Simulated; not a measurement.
# The band structure of 1T-CaBr₂ monolayer

1T-CaBr₂ monolayer, with a = 4.136 Å in the plane. The plot shows bands computed with PBEsol (a plane-wave cutoff of 420 eV and 12 × 12 × 1 k-points). Zero is the top of the valence band.

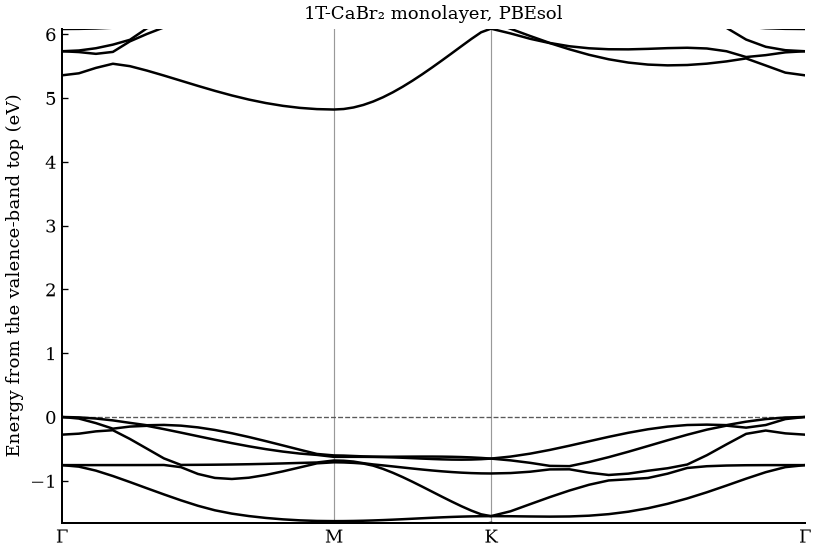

**Where on the path does the valence band peak?** At Γ.

**Where does the lowest empty state lie?** At M.

**Is the gap on this path direct, and how large is it?** Indirect, 4.82 eV; the smallest vertical gap is 5.29 eV.

Gaps from PBEsol tend to fall short of measured ones, often by a third or more. Spin–orbit coupling isn't included.

Measured cost: 12 s on 4 threads of Intel Xeon Platinum 8259CL at 2.50GHz (Skylake/Cascade Lake), shared host (SCF, bands and DOS, PBEsol-D3(BJ), CaBr2, 3 atoms, k-mesh 12×12×1, cutoff 420 eV).
